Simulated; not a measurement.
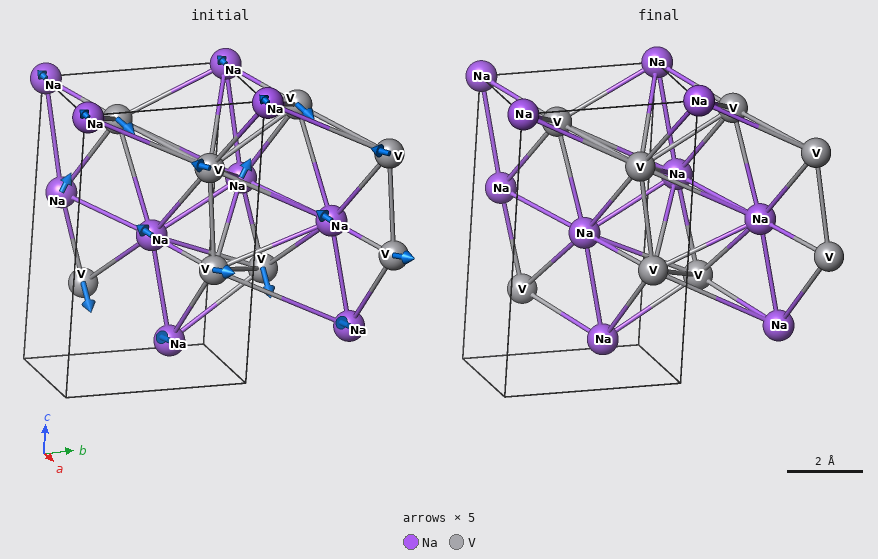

The structure of solid NaV (built on the NaTl (B32)_227 type) (coarse preliminary run) before (left) and after (right) a relaxation, at one scale. The blue arrows give the displacements (the part carried along by the change of the cell is left out), magnified 5 times.

A ball-and-stick model of the cell of the calculation, reduced to other axes, repeated 1 × 2 × 1 with one cell outlined, seen slightly off an axis. Lengths and directions refer to the drawn axes.

These are results of DFT PBE, scalar-relativistic, plane waves, PAW, not measurements. Settings: plane-wave cutoff 420 eV; k-point mesh 6 × 6 × 6; occupations gaussian; smearing width 0.1 eV; collinear spin; cell and atoms relaxed; force threshold 0.015 eV/Å; at most 120 steps.

Q: What changed between the two?

A: The run was cut off at its time limit before the relaxation converged, so the last structure is only a point on the way. The energy falls by 108 meV per atom in 1 geometry step. The largest force component goes from 1.4 to 0.63 eV/Å. Pressure: 2.02 GPa at the start and 1.06 GPa at the end. A V atom moves most relative to the cell: 0.20 Å along [2 0 −1]. Largest moves by element: V 0.20 Å, Na 0.15 Å. The drawn cell changes as follows: a 4.979 → 4.967 Å (−0.2 %), b 5.036 → 4.938 Å (−1.9 %), c 8.489 → 8.520 Å (+0.4 %), α 74.9° → 75.1°, β 74.7° → 74.4°, γ 61.3° → 60.8°; the volume changes by −2.3 %. Some distances before and after: Na–V 3.475 → 3.153 Å, V–V 3.540 → 3.240 Å, Na–V 3.940 → 3.674 Å, Na–V 2.443 → 2.685 Å. The space group stays P1 (No. 1). Cost: 18 min on 1 thread of Arm Neoverse V1, with other jobs on the host, peak memory 1.6 GiB.
